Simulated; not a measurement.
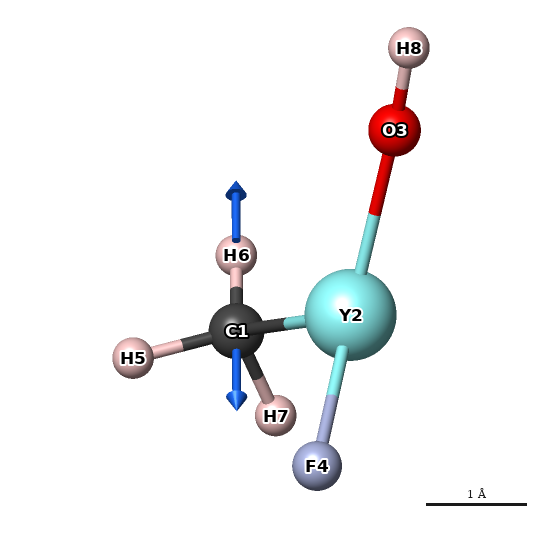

Arrows show the forces on the atoms, 0.1 Å of arrow for 1 eV/Å; forces under a tenth of the largest aren't drawn. Charge 0, singlet. Level of theory: PBE0-D4/def2-TZVP.

> Along which bond is the force strongest?

C1–H6, now 0.947 Å: the forces push its atoms apart, so a first step downhill lengthens it.

List the force components in the frame of the picture (x right, y up, z towards the viewer), in eV/Å.

```
atom     Fx     Fy     Fz
  C1   0.02  −6.06   4.45
  Y2   0.00   0.00   0.00
  O3   0.00   0.00   0.00
  F4   0.00   0.00   0.00
  H5   0.00   0.00   0.00
  H6  −0.02   6.05  −4.45
  H7   0.00   0.00   0.00
  H8   0.00   0.00   0.00
```

The run behind this (8 atoms in its input) took 86 s on 4 threads (processor not recorded). The program was a development build.
